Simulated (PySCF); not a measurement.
**Run report: Sb³⁺, atomic calculation**

System: Sb³⁺, configuration 1s2 2s2 2p6 3s2 3p6 3d10 4s2 4p6 4d10 5s2, multiplicity 1.
Method: unrestricted PBE0, def2-TZVPPD with ECP28, scalar-relativistic core potential (PySCF).

## Summary

- outcome: converged
- total energy (valence electrons, under a core potential): −238.373841 hartree
- SCF iterations: 5
- hardware: 1 CPU thread, shared host
- CPU time: 0.73 s (integrals apart)

## Input
```python
from pyscf import gto, scf, dft, mp, cc
mol = gto.M(atom="Sb 0 0 0", charge=3, spin=0, symmetry="D2h",
            basis="def2-TZVPPD",
            ecp="def2-TZVPPD")
mf = dft.UKS(mol, xc="PBE0")
mf.irrep_nelec = {'Ag': (4, 4), 'B1g': (1, 1), 'B2g': (1, 1), 'B3g': (1, 1), 'B1u': (1, 1), 'B2u': (1, 1), 'B3u': (1, 1)}
mf.kernel()
```

The script is an equivalent of what the driver set up; the driver started from orbitals of its own, so the log can be shorter than this script's would be, and it computed the properties (radii, ⟨L²⟩, response) afterwards. It held the occupations shell by shell, which the script's counts by irreducible representation don't always enforce.

## Output (extracts)
```
damping factor = 0
level_shift factor = 0
DIIS = <class 'pyscf.scf.diis.CDIIS'>
diis_start_cycle = 1
diis_space = 10
diis_damp = 0
SCF conv_tol = 1e-09
SCF conv_tol_grad = None
number electrons alpha = 10  beta = 10
XC functionals = PBE0
    C. Adamo and V. Barone.,  J. Chem. Phys. 110, 6158 (1999)
    M. Ernzerhof and G. E. Scuseria.,  J. Chem. Phys. 110, 5029 (1999)
cycle= 1 E= -238.373753079102  delta_E= -0.00418  |g|= 0.0212  |ddm|= 0.398
cycle= 2 E= -238.373815871789  delta_E= -6.28e-05  |g|= 0.0111  |ddm|= 0.0579
cycle= 3 E= -238.373840956375  delta_E= -2.51e-05  |g|= 0.00053  |ddm|= 0.0125
cycle= 4 E= -238.373841012759  delta_E= -5.64e-08  |g|= 2.34e-06  |ddm|= 0.00115
cycle= 5 E= -238.37384101276  delta_E= -1.22e-12  |g|= 5.52e-08  |ddm|= 5.22e-06
converged SCF energy = -238.37384101276  <S^2> = -1.4210855e-14  2S+1 = 1
```

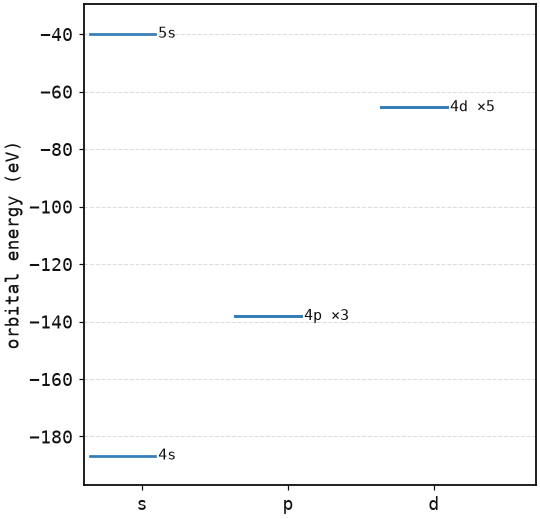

Orbital energies of the mean field, from the top down to −186.7 eV, by angular momentum; ×n counts the orbitals under one label. The highest filled orbital is 5s at −40.0 eV, the lowest empty one p at −27.7 eV.
